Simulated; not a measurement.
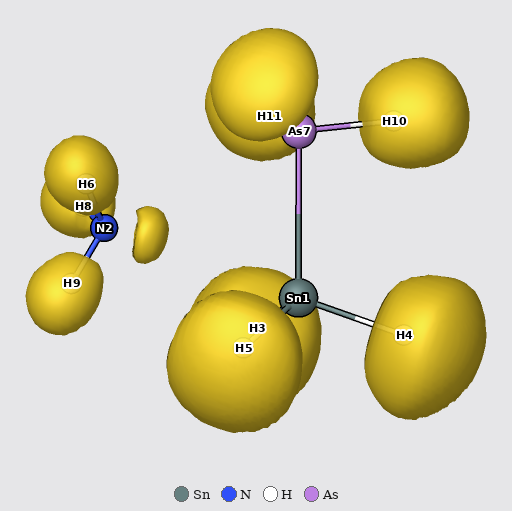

Figure 1: AsH5Sn···NH3. Isosurface of the ELF at 0.9 (yellow), seen at a tilt. Only the valence region is drawn (cores and ρ < 0.01 e/Å³ removed).

The product side of a reaction path; geometry: PBE0-D4/def2-TZVP; core potentials replace the inner electrons of Sn.

Level of theory: RKS PBE0-D4/def2-TZVPP.

Input file:

```
crystal:
  periodic: [false, false, false]
  atoms:
    - {symbol: Sn, position_ang: [-1.307604, -0.361718, -0.557367]}
    - {symbol: N, position_ang: [1.728617, 0.599610, -0.560197]}
    - {symbol: H, position_ang: [-0.394516, -1.687284, -1.123397]}
    - {symbol: H, position_ang: [-2.961222, -0.839297, -0.548089]}
    - {symbol: H, position_ang: [-1.182696, 0.950624, -1.643389]}
    - {symbol: H, position_ang: [1.961171, 1.447171, -0.056491]}
    - {symbol: As, position_ang: [-0.637583, 0.383043, 1.840116]}
    - {symbol: H, position_ang: [2.409188, -0.103380, -0.298732]}
    - {symbol: H, position_ang: [1.857963, 0.791841, -1.546159]}
    - {symbol: H, position_ang: [-1.778607, -0.378623, 2.505424]}
    - {symbol: H, position_ang: [0.305287, -0.801888, 1.988283]}
basis:
  gaussian: {orbitals: def2-TZVPP}
hamiltonian: {xc: pbe0, dispersion: d4}
output: {orbitals: {seedname: orbitals}}
```

Run with:

```sh
dft run in.yaml --threads 8 --pin off --events-out ev --progress --plain --max-ram 19148MiB
```

> Describe the localisation domains.

The surface consists of eight regions around hydrogen nuclei, one lobe on As, pointing away from the bonds (lone pairs) and one lobe on N, pointing away from the bonds (lone pairs).

Values along some short contacts:
Sn1···N2 (3.18 Å): the ELF dips to about 0.05 between them. Sn–As (2.60 Å): the ELF peaks at about 0.85 between the atoms (a shared electron pair).

The PBE0-D4/def2-TZVPP run behind this (11 atoms in its input) needed 3.6 s of wall time on 8 threads of Intel Xeon at 2.5 GHz. The host was shared, so the time is rough. The program was a development build.
